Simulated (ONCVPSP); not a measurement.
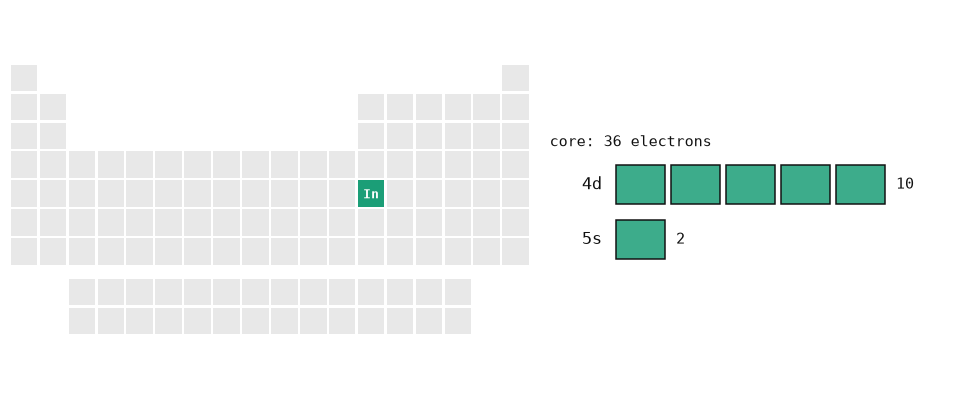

Figure 1. Left, the place of indium in the periodic table; right, the valence shells of the reference configuration: a box for each of the 2l + 1 orbitals, shaded by the share of the shell that is filled, with the electron count at the right.

## In: pseudopotential generation

System: indium (In, Z = 49), core [Kr], reference valence 4d10 5s2 (an ion of charge +1), valence charge 13.
Method: ONCV potential, LDA (Perdew-Zunger), fully relativistic, made with ONCVPSP 4.0.1.

### The input
```
# ATOM AND REFERENCE CONFIGURATION
# atsym  z   nc   nv     iexc    psfile
  In 49.00    8    2        3      upf
#
#   n    l    f
    1    0    2.00
    2    0    2.00
    2    1    6.00
    3    0    2.00
    3    1    6.00
    3    2   10.00
    4    0    2.00
    4    1    6.00
    4    2   10.00
    5    0    2.00
#
# PSEUDOPOTENTIAL AND OPTIMIZATION
# lmax
    2
#
#   l,   rc,      ep,       ncon, nbas, qcut
    0    1.95    0.00    4    8    3.10
    1    1.65    0.39    4    8    4.70
    2    1.75    0.00    4    9    9.00
#
# LOCAL POTENTIAL
# lloc, lpopt,  rc(5),   dvloc0
    4    5    1.05    4.00
#
# VANDERBILT-KLEINMAN-BYLANDER PROJECTORs
# l, nproj, debl
    0    2    1.30
    1    2    0.80
    2    3    1.10
#
# MODEL CORE CHARGE
# icmod, fcfact, rcfact
    1    0.70    0.00
#
# LOG DERIVATIVE ANALYSIS
# epsh1, epsh2, depsh
   -2.00    5.00    0.02
#
# OUTPUT GRID
# rlmax, drl
    6.00    0.01
#
# TEST CONFIGURATIONS
# ncnf
    4
# nvcnf
#   n    l    f
    3
    4    2   10.00
    5    0    2.00
    5    1    1.00
#
    2
    4    2   10.00
    5    0    1.00
#
    2
    4    2   10.00
    5    0    0.00
#
    3
    4    2   10.00
    5    0    1.00
    5    1    1.00
#
```

Launched with:
```bash
oncvpspr.x < In.dat > In.out
```

### The program's output (extracts)
```
ONCVPSP  (Optimized Norm-Conservinng Vanderbilt PSeudopotential)
relativistic version 4.0.1

#   n    l    f        energy (Ha)
    1    0    2.00    -1.0183676D+03
    2    0    2.00    -1.5270648D+02
    2    1    6.00    -1.3476825D+02    -1.4250658D+02
    3    0    2.00    -2.9184567D+01
    3    1    6.00    -2.3665052D+01    -2.5062663D+01
    3    2   10.00    -1.6059572D+01    -1.6346241D+01
    4    0    2.00    -4.6651032D+00
    4    1    6.00    -3.0681922D+00    -3.3155195D+00
    4    2   10.00    -9.5179928D-01    -9.8374010D-01
    5    0    2.00    -5.6247159D-01

Reference configufation results
  iterations    22
  all-electron total energy (Ha)   -5.87781559D+03

Begin loop to  construct optimized pseudo wave functions
and semi-local pseudopoentials for all angular momenta

   Wellstate for l =  0  n =  6 kap= -1
     eigenvalue =   0.7375
     asymptotic potential =   1.2375
     half-point radius =  3.3451

Calculating optimized projector #   1

 for l=   0

    Fraction of norm inside rc  0.288267
    Optimizing pswf for qcut=   3.09 a_B^-1,  ecut=   4.77 Ha
    Residual kinetic energy error=  2.33D-03 Ha

    Energy error per electron        Cutoff
         Ha          eV             Ha
         0.01000     0.27211        3.63
         0.00100     0.02721        5.96
         0.00010     0.00272       20.52
         0.00001     0.00027       38.19

Calculating optimized projector #   2

 for l=   0

    Fraction of norm inside rc  0.182557
    Optimizing pswf for qcut=   3.09 a_B^-1,  ecut=   4.77 Ha
    Residual kinetic energy error=  1.26D-02 Ha

    Energy error per electron        Cutoff
         Ha          eV             Ha
         0.01000     0.27211        5.29
         0.00100     0.02721       34.14
         0.00010     0.00272       60.66
         0.00001     0.00027       71.40

   Wellstate for l =  1  n =  6 kap= -2
     eigenvalue =   0.3900
     asymptotic potential =   0.8900
     half-point radius =  5.0439

   Wellstate for l =  1  n =  7 kap= -2
     eigenvalue =   1.1900
     asymptotic potential =   1.6900
     half-point radius =  5.1764

Calculating optimized projector #   1

 for l=   1

    Fraction of norm inside rc  0.061623
    Optimizing pswf for qcut=   4.69 a_B^-1,  ecut=  11.02 Ha
    Residual kinetic energy error=  9.14D-03 Ha

    Energy error per electron        Cutoff
         Ha          eV             Ha
         0.01000     0.27211       10.57
         0.00100     0.02721       66.25
         0.00010     0.00272       79.18
         0.00001     0.00027      121.86

Calculating optimized projector #   2

 for l=   1

    Fraction of norm inside rc  0.060714
    Optimizing pswf for qcut=   4.69 a_B^-1,  ecut=  11.02 Ha
    Residual kinetic energy error=  2.95D-03 Ha

    Energy error per electron        Cutoff
         Ha          eV             Ha
         0.01000     0.27211        5.11
         0.00100     0.02721       59.80
         0.00010     0.00272       99.95
         0.00001     0.00027      132.51

   Wellstate for l =  1  n =  5 kap=  1
     eigenvalue =   0.3900

   Wellstate for l =  1  n =  7 kap=  1
     eigenvalue =   0.5402

Calculating optimized projector #   1

 for l=   1

    Fraction of norm inside rc  0.097628
    Optimizing pswf for qcut=   4.69 a_B^-1,  ecut=  11.02 Ha

optimize: ERROR ps0norm > uunorm, code will stop
```

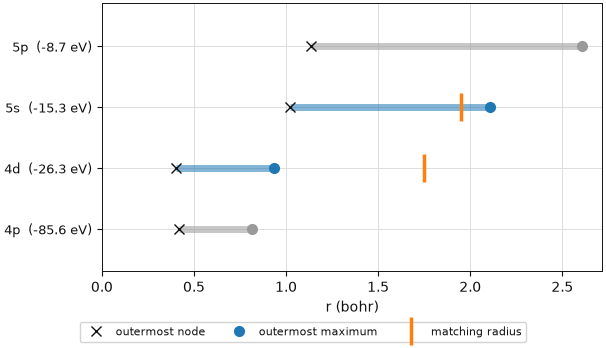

Figure 2. Outer shells of the all-electron reference atom: each bar runs from the outermost node (or the nucleus) to the outermost maximum of u(r); the tick is the radius chosen for the pseudo-wave. Shells without a tick have no pseudo-wave of their own. Levels, nodes and maxima are from ld1.x, scalar-relativistic.

- Radii against the shells: 4d: 1.75 bohr, outside the maximum; 5s: 1.95 bohr, between node and maximum.

### What the run reported

- outcome: ended with an error
- hardware: 1 CPU thread, shared host
- wall time: 1.7 s

### What went wrong

The generator stopped with the message “optimize: ERROR ps0norm > uunorm, code will stop”. In words: the continuity conditions at rc already need more norm inside rc than the all-electron wave has, so norm conservation cannot be met. It was at work on the p channel when it stopped.
